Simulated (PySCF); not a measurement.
# FH7OSi3 (SMILES F[SiH2][SiH2]O[SiH3]): what the fields show

```xyz
12

F    -3.1526   -1.6573    0.4660
Si   -2.2273   -0.3458    0.2437
Si   -0.0529   -1.0653    0.3603
O     0.8150    0.2713    0.0413
Si    2.0858    1.2352   -0.2305
H    -2.7149    0.5565    1.2898
H    -2.7167    0.1654   -1.0388
H     0.4037   -1.5577    1.6689
H     0.3525   -2.0742   -0.6304
H     1.4991    2.4219   -0.8478
H     3.0096    0.5339   -1.1192
H     2.7000    1.5155    1.0648
```

Geometry: GFN2-xTB.

All numbers below come from PBE0/pcSseg-1, SCF density, gas phase, non-relativistic (PySCF 2.14.0).

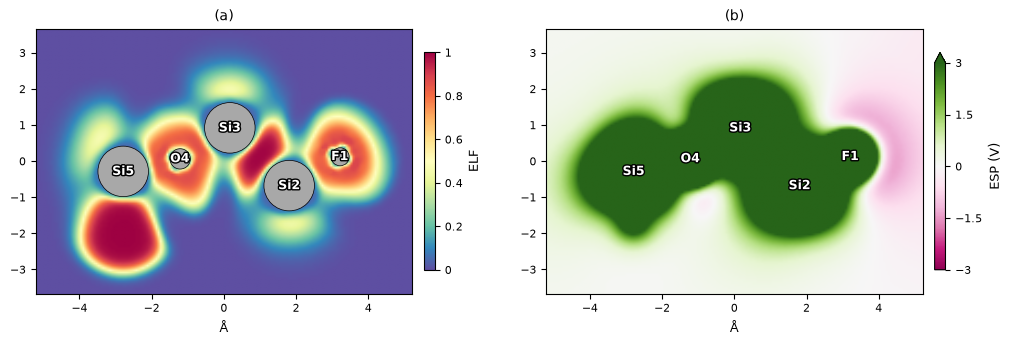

Figure 1. (a) electron localisation function; (b) molecular electrostatic potential on the plane of atoms F1, Si2 and Si3. Grey discs cover the atomic cores in the ELF map.

What do the fields say about this system?

- The section cuts through F, Si and O sites.
- Si–O (1.62 Å): the ELF peaks at about 0.85 between the atoms; a short, strongly polar bond.
- Si–F (1.62 Å): the ELF peaks at about 0.85 in the valence shell of F, 0.6 Å from its nucleus, and is about 0.50 at the midpoint.
- Si–Si (2.29 Å): the ELF peaks at about 1 between the atoms: localised, covalent bonding.
- The ELF also peaks beside O4 and F1, away from the bonds: lone-pair regions.
- In this plane, outside the dense part of the molecule, the potential is most negative (−1.4 V) near F1.

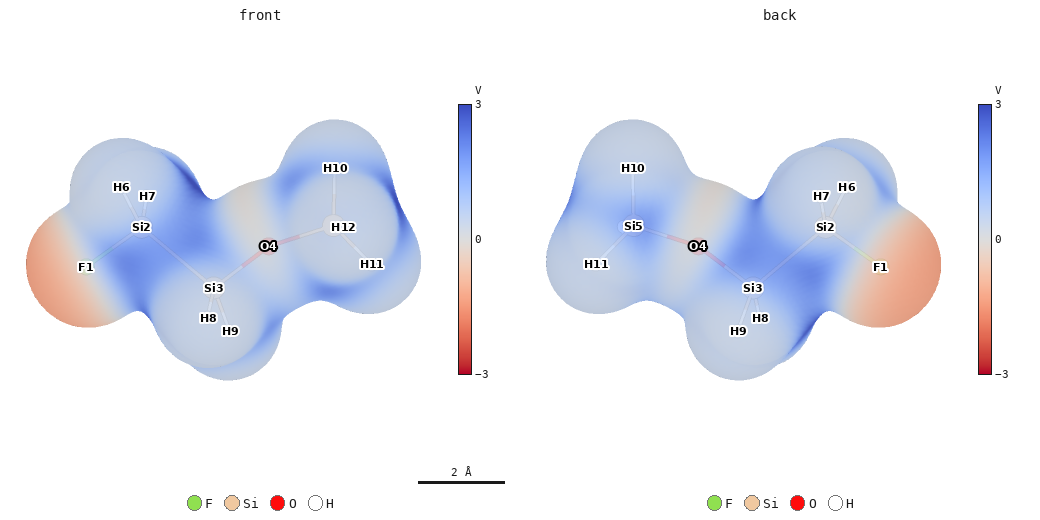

Figure 2. The molecular electrostatic potential painted on the density surface at 0.004 e/bohr³, seen from the front and from behind; red is negative and blue positive.

Which sites attract a positive test charge, and which a negative one?

A positive charge is drawn to the negative regions and a negative charge to the positive ones. The most negative region (about −1.3 V) lies over F1, the most positive (about +2.9 V) over Si2 and Si5.

The PBE0/pcSseg-1 NMR shielding run behind this (12 atoms in its input) needed 31 s of wall time on one thread of Arm Neoverse N1, with a peak memory of 0.69 GiB. The host was shared, so the time is rough.
